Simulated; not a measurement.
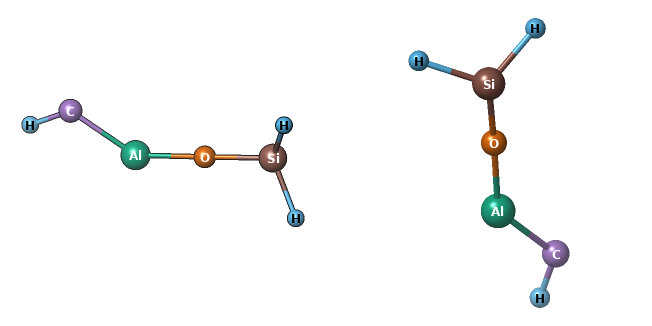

Figure made from data computed with an electronic-structure code.

Two views of one molecule.

Q: What is the molecular formula?

A: CH₃AlOSi, 7 atoms: 1 carbon, 3 hydrogen, 1 aluminium, 1 oxygen and 1 silicon.

Q: What is the point group of this geometry?

A: C1.

Q: How many sets of symmetry-equivalent atoms are there?

A: 7: 1 C, 1 Si, 1 O, 1 Al, 1 H, 1 H, 1 H.

Q: Count the bonded pairs by element.

A: 2 Si–H, 1 O–Si, 1 C–H, 1 C–Al, 1 Al–O. Sticks follow a distance rule.

The run behind this (7 atoms in its input) took 29 s (wall time) on 2 threads of Arm Neoverse V2. The host was shared with other jobs. The program was a development build.
